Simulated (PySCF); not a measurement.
# C4H12N2Si3 (SMILES N#CCC[SiH2]N1[SiH2]C[SiH2]1): what the fields show

The calculation's input:

```
{"job": {"kind": "nmr", "xc": "PBE0", "basis": "pcSseg-1"}, "charge": 0, "multiplicity": 1}
N      4.869499     1.592825    -0.208028
C      4.121436     0.742090    -0.049301
C      3.143996    -0.296941     0.142201
C      1.726513     0.269918     0.049489
Si     0.416341    -1.089690     0.243353
N     -1.129222    -0.342160     0.150403
Si    -1.646116     1.342836     0.099125
C     -3.429959     0.658501     0.037140
Si    -2.714495    -1.109617     0.113220
H      3.296761    -1.063387    -0.622430
H      3.308518    -0.755498     1.120898
H      1.604516     0.772250    -0.910961
H      1.592481     1.033851     0.816279
H      0.564926    -2.076898    -0.836339
H      0.590934    -1.766136     1.539410
H     -1.172062     2.028688    -1.102374
H     -1.273055     2.068552     1.313741
H     -3.979625     0.894063    -0.868684
H     -4.063636     0.938037     0.872788
H     -2.873953    -1.943850    -1.076559
H     -2.962718    -1.880490     1.330861
```

Command:

```sh
OMP_NUM_THREADS=1 python probes_run.py task.json out
```

Geometry: GFN2-xTB.

Method: PBE0/pcSseg-1, SCF density, gas phase, non-relativistic in PySCF.

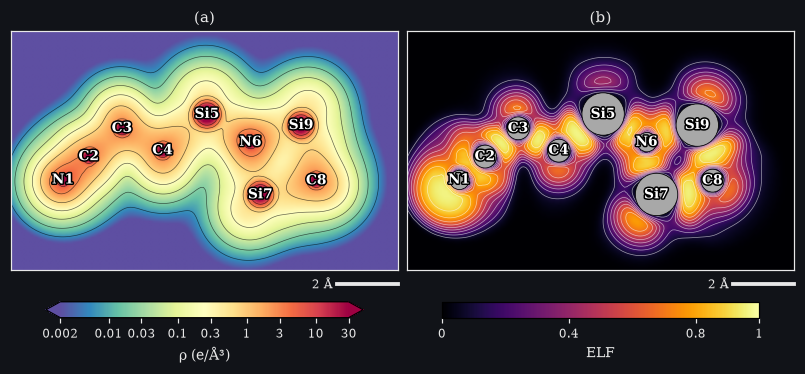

Figure 1. (a) total electron density; (b) ELF on the plane of atoms C4, Si5 and N6. Grey discs cover the atomic cores in the ELF map.

Q: Describe what can be read from this map.

A: Atoms in the plane: N, C and Si. C–N (1.14 Å): ρ is about 3.6 e/Å³ halfway; the ELF peaks at about 0.85 between the atoms: a multiple bond. C–C (1.44 Å): ρ at the midpoint is about 1.9 e/Å³; the ELF peaks at about 0.95 between the atoms: a covalent bond. Si–N (1.72 Å): ρ is about 1.1 e/Å³ halfway; the ELF peaks at about 0.90 between the atoms, as expected for a polar covalent bond. C–Si (1.90 Å): ρ at the midpoint is about 0.93 e/Å³; the ELF peaks at about 0.95 between the atoms; localised, covalent bonding. C–C (1.53 Å): ρ at the midpoint is about 1.6 e/Å³; the ELF peaks at about 0.95 between the atoms, as expected for a covalent bond. The ELF also peaks beside N1, away from the bonds: lone-pair regions.

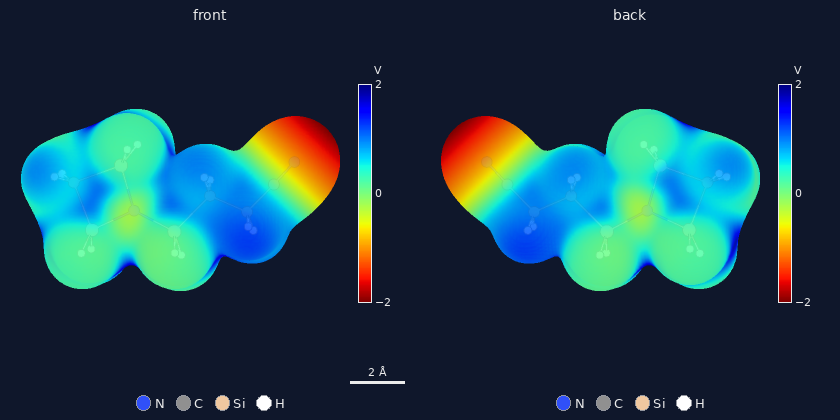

Figure 2. The electrostatic potential painted on the density surface at 0.002 e/bohr³, seen from the front and from behind; red is negative and blue positive.

Q: Which sites attract a positive test charge, and which a negative one?

A: A positive charge is drawn to the negative regions and a negative charge to the positive ones. The most negative region (about −1.9 V) lies over N1, the most positive (about +1.8 V) over Si5, Si7 and Si9. N1 is a likely acceptor of a hydrogen bond.

Q: What dipole moment does the calculation give?

A: Its dipole moment is 4.46 D.

The PBE0/pcSseg-1 NMR shielding run behind this (21 atoms in its input) took 94 s on one thread of Intel Xeon, with a peak memory of 1.1 GiB. The host was shared with other jobs, which can slow a run.
